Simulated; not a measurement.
Consider MoTe2/MoTe2/MoTe2 (multilayer of trigonal-prismatic sheets).

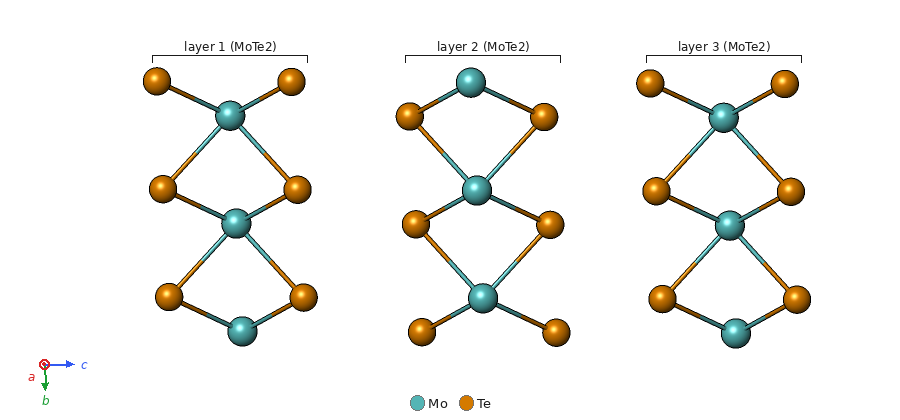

The structure (molybdenum teal, tellurium orange). 1×3×1 cells are drawn.

The cell holds 9 atoms: 3 Mo and 6 Te. Cell: a = 3.437 Å, b = 3.437 Å, c = 57.100 Å, α = 90.0°, β = 90.0°, γ = 120.0°. Regions: layer 1 (MoTe2), 3 atoms (1 Mo and 2 Te); layer 2 (MoTe2), 3 atoms (1 Mo and 2 Te); layer 3 (MoTe2), 3 atoms (1 Mo and 2 Te). Vacuum lies along c.

```xyz
9
Lattice="3.4375 0.0000 0.0000 -1.7187 2.9769 0.0000 0.0000 0.0000 57.1000" Properties=species:S:1:pos:R:3
Mo    0.0000    1.9846   21.8847
Te    1.7187    0.9923   23.7032
Te    1.7187    0.9923   20.0699
Mo    1.7187    0.9923   28.5500
Te    0.0000    1.9846   30.3643
Te    0.0000    1.9846   26.7357
Mo    0.0000    1.9846   35.2153
Te    1.7187    0.9923   37.0301
Te    1.7187    0.9923   33.3968
```

The structure was relaxed with PBEsol-D3(BJ). At the settings of the band run the largest force is still 0.12 eV/Å. The runs that relaxed it are not among those shown. Spin-orbit coupling is left out unless a run names it. PAW set soft_2, made with PBE.

Gaps computed with an electronic-structure code without a self-energy: PBEsol 0.53 eV, PBEsol+SOC 0.55 eV and HSE06 0.93 eV.

**Question.** What gap should G0W0 on PBEsol give (9×9×1 mesh, 777 empty bands, screening to 70 eV, default PAW files)?

About 0.83 eV: on its mesh the run moves the gap from 0.64 eV by +0.30 eV, and the mesh misses the edges by 0.11 eV. Among the scalar-relativistic levels given, HSE06 is nearest (+0.10 eV). Bands and cutoff are finite, so the gap is not at the basis limit. The miss can reach some tenths of an eV and take either sign; the mesh is an error of its own. The mesh in the plane is coarse for a sheet; gap and any exciton binding can still move on denser ones. The many-body steps are scalar-relativistic: spin-orbit coupling is not in them.

Measured cost of this study's runs, whether or not they are used above (Te2Mo, 9 atoms, cutoff 420 eV), all on 1 × NVIDIA H100 80GB HBM3 (shared by up to 6 runs) with 3 threads of AMD EPYC 7R13 (Zen 3), shared host:

| run | level | k-mesh | empty bands | screening cutoff | frequencies | wall time |
| --- | --- | --- | --- | --- | --- | --- |
| SCF and bands | PBEsol | 6×6×1 | – | – | – | 8.1 s |
| G0W0 | PBEsol | 9×9×1 | 777 | 70 eV | contour deformation | 4.6 min |
| SCF and bands | HSE06 | 6×6×1 | – | – | – | 97 s |
| SCF and bands | PBEsol, spin-orbit | 6×6×1 | – | – | – | 13 s |

[Paths, hosts, dates, memory and timing lines, banners, echoed tables and standing remarks are left out of the program output.]

[Logs are printed without paths, hosts, clocks, repeated set-up lines and the standing remarks that a program may print on its own settings, such as how far it seeks lower states.]

[Runs of the session that timed out or met a known fault of the program may be left out.]

[Cells called generated may have been cut or substituted from an entry of the Crystallography Open Database or the Materials Project.]

[Hosts, paths, dates, database ids (printed as entryN), source tags and the programs' standing remarks are cut or masked in the printed files.]
